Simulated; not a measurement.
# Band-structure calculation, with input and output: MoRu3

MoRu3 (4 atoms in the cell), computed with DFT PBE, scalar-relativistic, plane waves, PAW, no spin polarisation.

The structure was made by a generator, so it may or may not be a known phase. Figures and captions count atoms from 1; the log counts them from 0 in places.

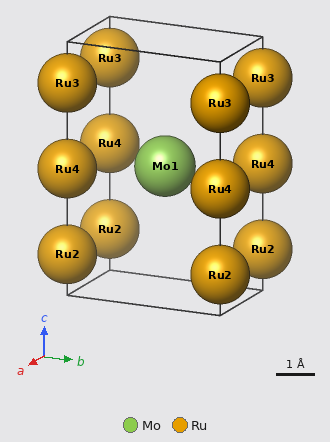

*The structure as given in the input (spheres-only view of the cell of the calculation, seen at an oblique angle; atoms are numbered from 1 in the order of the input). An atom can appear more than once, as a periodic image.*

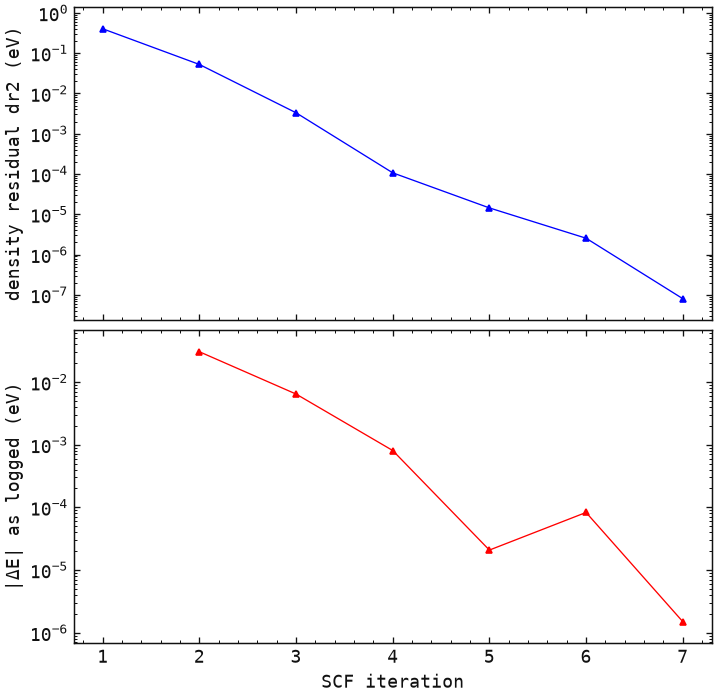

*Convergence of the self-consistent field: density residual dr2 and size of the energy change against the SCF iteration.*

The residual falls at every step.

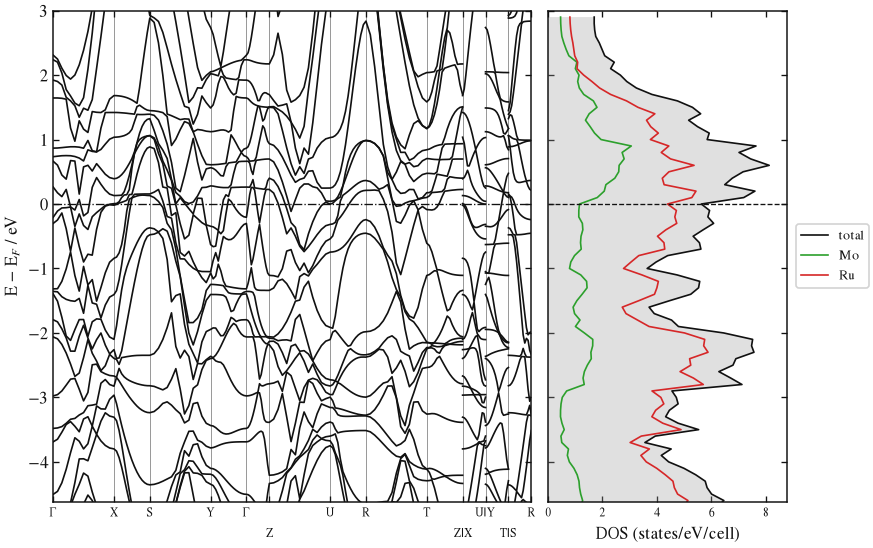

*Band structure along Γ–X–S–Y–Γ–Z–U–R–T–Z|X–U|Y–T|S–R and density of states (projected on Löwdin-orthogonalised atomic shells), with energies from the Fermi level.*

Bands cross the Fermi level: a metal at this level of theory.

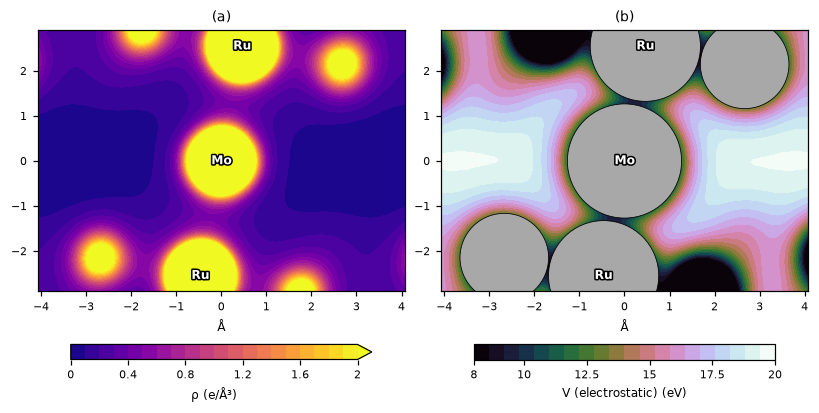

*(a) valence electron density; (b) electrostatic potential (local pseudopotential plus Hartree) felt by an electron on the (111) plane of the conventional cell. Grey discs, where drawn, cover atomic cores.*

Mo–Ru (2.59 Å): ρ at the midpoint is about 0.48 e/Å³. Away from the nuclei the density in this plane falls to 0.02 e/Å³ at its lowest. Outside the cores the potential energy rises away from the atoms and is highest about 2.4 Å from the nearest atoms; outside the discs it spans about 11 eV, and its zero is arbitrary. The fields are those of the smooth PAW valence density.

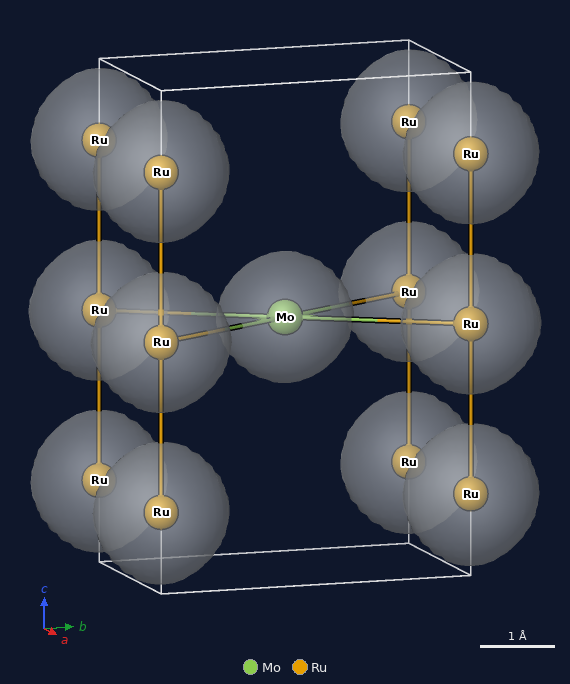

*Isosurface of the valence electron density at 1 e/Å³ (grey), seen slightly off an axis. Sticks mark near contacts. The outline is the cell set on symmetry axes.*

At this value the density breaks into separate islands; it holds about 70 % of the electrons treated as valence (semicore included). It is pinched off along the Ru–Ru (2.26 Å), Mo–Ru (2.59 Å), Mo–Mo (2.63 Å) and Ru–Ru (2.36 Å) contacts. On the grid the lowest density along these lines, outside the cores, is 0.83 e/Å³ (Ru–Ru, 2.26 Å), 0.48 e/Å³ (Mo–Ru, 2.59 Å), 0.46 e/Å³ (Mo–Mo, 2.63 Å) and 0.7 e/Å³ (Ru–Ru, 2.36 Å).

The input and output of the run follow.

**The input**
```yaml
crystal:
  lattice:
    - [2.6279116128, 0.0, 0.0]
    - [0.0, 4.4604773686, 0.0]
    - [0.0, 0.0, 6.9711711001]
  atoms:
    - { symbol: Mo, position: [0.5, 0.5, 0.5] }
    - { symbol: Ru, position: [0.0, 0.0, 0.1620868844] }
    - { symbol: Ru, position: [0.0, 0.0, 0.8379131156] }
    - { symbol: Ru, position: [0.0, 0.0, 0.5] }
basis:
  ecutwfc: 420
kpoints:
  mp_grid: { grid: [18, 10, 8] }
  band_path:
    path:
      - [[0.0, 0.0, 0.0], [0.5, 0.0, 0.0], [0.5, 0.5, 0.0], [0.0, 0.5, 0.0], [0.0, 0.0, 0.0], [0.0, 0.0, 0.5], [0.5, 0.0, 0.5], [0.5, 0.5, 0.5], [0.0, 0.5, 0.5], [0.0, 0.0, 0.5]]
      - [[0.5, 0.0, 0.0], [0.5, 0.0, 0.5]]
      - [[0.0, 0.5, 0.0], [0.0, 0.5, 0.5]]
      - [[0.5, 0.5, 0.0], [0.5, 0.5, 0.5]]
    npoints: 14
hamiltonian:
  xc: pbe
scf:
  occupations: { method: gaussian, width: 0.1 }
  n_extra_bands: 10
output:
  forces: true
  stress: true
  eigenvalues: true
  populations: true
  dos: { projected: true, de: 0.02, nscf_kmesh: { grid: [22, 12, 10] } }
  bader: true
  write_density: true
  write_potential: true
  elf: true
  volumetric_format: npy
```

Command:
```bash
dft run input.yaml --threads 1 --pin off --max-ram 2560MiB --backend cpu --events-out ev --progress --plain --runs-dir out
```

**Log**
```
scf.n_extra_bands = 10 over 31 filled bands (N_el = 62.0): the run solves 41 bands
Engine: dft, x86_64-unknown-linux-gnu
Pseudopotentials: kind: paw
Pseudopotential: Mo, paw, valence charge 14, recommended cutoff 420 eV (normal), Mo.paw
Pseudopotential: Ru, paw, valence charge 16, recommended cutoff 420 eV (normal), Ru.paw
Functional definition: PBE
  parameter kappa = 0.804
  parameter beta = 0.06672455060314922
  exchange = pbe_x(kappa = kappa, mu = beta*pi^2/3)
  correlation = pbe_c(beta = beta)
Crystal: 4 atoms, lattice volume = 81.714 Å³
Basis set: ecut = 420 eV, 1617 PW (Γ), exchange–correlation on 36×60×96 points (8 copies of the dense FFT grid, shifted against one another)
Bands: 41, of which v1, the nominal top of the filled ones, is band 31 counted from 1 (30 counted from 0)
Symmetry: 8 space group operations
Space group: Pmmm (ITA 47), of the structure as read, at distance tolerance 4.3e-5 Å
k-points: 300 of 1440
Non-local potential: Mo, projectors of the file, l = 0: 3, l = 1: 2, l = 2: 2, l = 3: 1
Non-local potential: Ru, projectors of the file, l = 0: 3, l = 1: 2, l = 2: 2, l = 3: 1
PAW form: soft (Blöchl's): semilocal exchange-correlation on the pseudo side does not see the compensation charge
PAW one-centre angular grid: Mo, 590 points (default); XC on 64 Gauss nodes
PAW one-centre angular grid: Ru, 590 points (default); XC on 64 Gauss nodes
Initial density: superposition of atomic densities (neutral atoms: chi_scale 0, normalization atom), corrected by the library's trained network
Initial wavefunctions: pseudopotential atomic-orbital guess
Functional: x = pbe(κ = 0.804, μ = 0.2195149727645171), c = pbe(β = 0.06672455060314922)
SCF iter   1: F=—  HF=-22585.693993 eV  |F-HF|=—  |Δ(HF+E_count)|=         —  Δρ=1.41e-2  dr2=4.02e-1  ethr=1.77e-3  ⟨swp⟩=6.0  Hψ=46030  notcnv=0  defer=10
preconditioner: auto → LDOS  [metal: Δε(μ)=0.001 eV  Ē_g=5.269 eV  σ=0.100 eV  W_gap=0.01  n_scr=20 (ndim 8)  ℏωp=22.5 eV  f_vac=0.084  D(μ)=6.27/eV (n_scr^D=70)  β→1.0]
SCF iter   2: F=—  HF=-22585.663525 eV  |F-HF|=—  |Δ(HF+E_count)|=   3.05e-2  Δρ=7.63e-3  dr2=5.23e-2  ethr=6.49e-4  ⟨swp⟩=2.0  Hψ=17271  notcnv=0  defer=579
SCF iter   3: F=—  HF=-22585.657090 eV  |F-HF|=—  |Δ(HF+E_count)|=   6.44e-3  Δρ=1.90e-3  dr2=3.31e-3  ethr=8.43e-5  ⟨swp⟩=2.0  Hψ=18173  notcnv=0  defer=579
SCF iter   4: F=—  HF=-22585.656282 eV  |F-HF|=—  |Δ(HF+E_count)|=   8.08e-4  Δρ=3.78e-4  dr2=1.07e-4  ethr=5.33e-6  ⟨swp⟩=2.0  Hψ=16620  notcnv=0  defer=579
SCF iter   5: F=—  HF=-22585.656303 eV  |F-HF|=—  |Δ(HF+E_count)|=   2.08e-5  Δρ=1.45e-4  dr2=1.44e-5  ethr=1.73e-7  ⟨swp⟩=2.0  Hψ=19782  notcnv=0  defer=579
SCF iter   6: F=—  HF=-22585.656386 eV  |F-HF|=—  |Δ(HF+E_count)|=   8.29e-5  Δρ=5.45e-5  dr2=2.55e-6  ethr=2.32e-8  ⟨swp⟩=2.0  Hψ=17514  notcnv=0  defer=574
SCF iter   7: F=-22585.656387 eV  HF=-22585.656387 eV  |F-HF|=2.30e-8  |Δ(HF+E_count)|=   1.50e-6  Δρ=1.02e-5  dr2=8.07e-8  ethr=1.61e-10  ⟨swp⟩=13.2  Hψ=90979  notcnv=0
SCF 1 converged in 7 iterations: F = -22585.656387 eV  dr2 = 8.07e-8
  greatest PAW one-centre occupation: 0.999 electrons in one spin orbital (limit 2), on the Ru atom at site 2 (counted from 0), in its partial waves of l = 0
NSCF: frozen V_eff on 172 k-points
NSCF: frozen V_eff on 504 k-points
SCF converged after 7 iterations
Free energy (F): -22585.656387 eV
Harris-Foulkes:  -22585.656387 eV  (|F-HF|=2.30e-8)
Internal energy: -22585.625778 eV  (E = F + TS)
E sigma→0 (E₀):  -22585.641083 eV
Entropy (-TS):   -0.030609 eV (-7.652 meV/atom)
Fermi energy:    14.484449 eV
--- Per-component energies (eV) ---
  E_band       = -729.333971
  E_kinetic    = 1984.457656
  E_local      = -7880.488971  (includes V_loc(G=0)·N_el)
  E_nonlocal   = 1181.325711
  E_hartree    = 2869.360224
  E_xc         = -749.230775
  E_vxc        = -938.503015  (∫ρ·V_xc dr)
  E_paw        = -13587.312768  (= ΣΔE_a)
  E_vpaw       = -814.840420  (= ΣTr[D̂ρ^β])
  E_aug_tail   = -0.000523  (compensation charges beyond the density's cutoff)
  E_ewald      = -6403.736331
  E_smearing   = -0.030609  (= −TS)
  E_closure    = 0.000000  (closes the sum)
  Σ components = -22585.656387   (vs F -22585.656387, Δ=0.00e0)
--- Forces (eV/Å), atoms counted from 1 ---
  atom   1  Mo     0.00000000     0.00000000     0.00000000
  atom   2  Ru     0.00000000     0.00000000    -0.00749962
  atom   3  Ru     0.00000000     0.00000000     0.00749962
  atom   4  Ru    -0.00000000     0.00000000     0.00000000
  max |Σ_I F_I| component: 3.16e-30 eV/Å
--- Stress (GPa, compression-positive) ---
        0.040762       0.000000       0.000000
        0.000000       0.023676       0.000000
        0.000000       0.000000       0.023202
  P = ⅓ Tr σ = 0.0292 GPa (0.292 kbar)
--- Band table (eV; the first three rows and the last of 300) ---
  k-point 0: bands = ["-58.5884", "-58.3256", "-58.1571", "-46.8920", "-29.2734", "-29.1393", "-28.6428", "-28.1269", "-28.0782", "-27.9317", "-27.8909", "-27.7715", "-27.6494", "-21.0345", "-20.9471", "-20.1287", "7.9138", "8.6766", "9.0727", "9.6102", "9.9807", "10.7955", "11.0037", "11.5075", "12.4227", "12.6892", "13.0886", "13.1288", "13.1685", "14.1830", "14.2787", "14.7470", "15.1475", "15.2183", "15.3510", "16.1295", "16.4061", "16.7221", "16.7939", "18.4694", "21.7938"]
  k-point 1: bands = ["-58.5862", "-58.3316", "-58.1534", "-46.8920", "-29.4105", "-28.9682", "-28.6425", "-28.1259", "-28.0800", "-27.9302", "-27.8940", "-27.7694", "-27.6841", "-21.0345", "-20.9471", "-20.1287", "7.9588", "8.7569", "9.0777", "9.5346", "9.9191", "10.8417", "11.1654", "11.5247", "12.4231", "12.5251", "12.7738", "13.1197", "13.4334", "13.5610", "14.7412", "14.8711", "14.9374", "15.1531", "15.5898", "16.0549", "16.3308", "16.7015", "17.1473", "18.4694", "21.5127"]
  k-point 2: bands = ["-58.5805", "-58.3454", "-58.1452", "-46.8920", "-29.5528", "-28.7281", "-28.6418", "-28.1234", "-28.0840", "-27.9269", "-27.9012", "-27.7835", "-27.7646", "-21.0345", "-20.9471", "-20.1287", "8.0592", "8.9914", "9.1193", "9.3897", "9.7874", "10.9302", "11.5601", "11.5631", "11.9685", "12.4241", "12.5138", "12.7971", "13.1496", "14.0468", "14.3486", "14.7278", "15.1660", "15.3390", "16.0027", "16.0075", "16.0888", "16.6741", "17.7805", "18.4694", "20.9419"]
  k-point 299: bands = ["-58.4941", "-58.2888", "-58.0623", "-46.7259", "-29.5835", "-28.8278", "-28.5887", "-28.5363", "-28.3974", "-28.2976", "-28.0179", "-27.9715", "-27.8562", "-21.3723", "-20.8890", "-20.8456", "8.3099", "8.9560", "9.0487", "9.8307", "10.9706", "11.1979", "11.2089", "11.4885", "12.1092", "12.1451", "12.5034", "14.0311", "14.2428", "14.6960", "14.8499", "15.4664", "15.4737", "17.3219", "18.3553", "18.5593", "18.5606", "18.8720", "19.0092", "20.9273", "21.5964"]
--- Löwdin populations: 4 sites ---
  site symbol       q [e]
     0     Mo     13.8852
     1     Ru     15.9328
     2     Ru     15.9328
     3     Ru     15.9866
  spilling = 0.004235 (of n_electrons = 62.000000)
--- Bader charges: 4 sites ---
  site symbol  charge [e]  shift [e]
     0     Mo      0.5611     0.0003
     1     Ru     -0.0215     0.0000
     2     Ru     -0.0215     0.0000
     3     Ru     -0.5181     0.0003
  estimated error of the sums over rays = 5.5e-4 e
```

**File bader_charges.tsv**
```
# site	symbol	x_ang	y_ang	z_ang	partial_charge_e	electrons	volume_ang3	relative_density_drop	shared_charge_e	partial_wave_shift_e
# quadrature_error_electrons = 5.5e-4
0	Mo	1.3140	2.2302	3.4856	0.56114	41.43886	18.70	-	0.56114	0.00025
1	Ru	0.0000	0.0000	1.1299	-0.02151	44.02151	23.43	-	-0.02151	0.00002
2	Ru	0.0000	0.0000	5.8412	-0.02151	44.02151	23.43	-	-0.02151	0.00002
3	Ru	0.0000	0.0000	3.4856	-0.51811	44.51811	16.16	-	-0.51811	0.00029
```

**File populations.tsv**
```
# site	symbol	l	j	q
# orbitals = lowdin
# n_electrons = 62.000000
# spilling = 0.004235
0	Mo	0_4S	-	1.956772
0	Mo	0_5S	-	0.777320
0	Mo	1_4P	-	5.985595
0	Mo	2_4D	-	5.165523
1	Ru	0_4S	-	1.962811
1	Ru	0_5S	-	0.749854
1	Ru	1_4P	-	5.988577
1	Ru	2_4D	-	7.231569
2	Ru	0_4S	-	1.962811
2	Ru	0_5S	-	0.749854
2	Ru	1_4P	-	5.988577
2	Ru	2_4D	-	7.231569
3	Ru	0_4S	-	1.942971
3	Ru	0_5S	-	0.814549
3	Ru	1_4P	-	5.986897
3	Ru	2_4D	-	7.242203
```

**Summary**

```json
{"quantity": "outcome", "value": "converged"}
{"quantity": "space group (tolerance 0.01 Å)", "value": "Pmmm (47)"}
{"quantity": "electrons treated", "value": "62"}
{"quantity": "free energy", "value": "−22585.6564 eV"}
{"quantity": "Fermi energy", "value": "14.484 eV"}
{"quantity": "gap on the k-point mesh", "value": "none (metallic)"}
{"quantity": "pressure", "value": "0.03 GPa"}
{"quantity": "largest force (length of the vector)", "value": "0.007 eV/Å"}
{"quantity": "hardware", "value": "1 thread of Intel Xeon (Sapphire Rapids), 16 GiB of memory available, shared host"}
{"quantity": "wall time", "value": "1.7 min"}
{"quantity": "peak memory", "value": "1.3 GiB"}
```
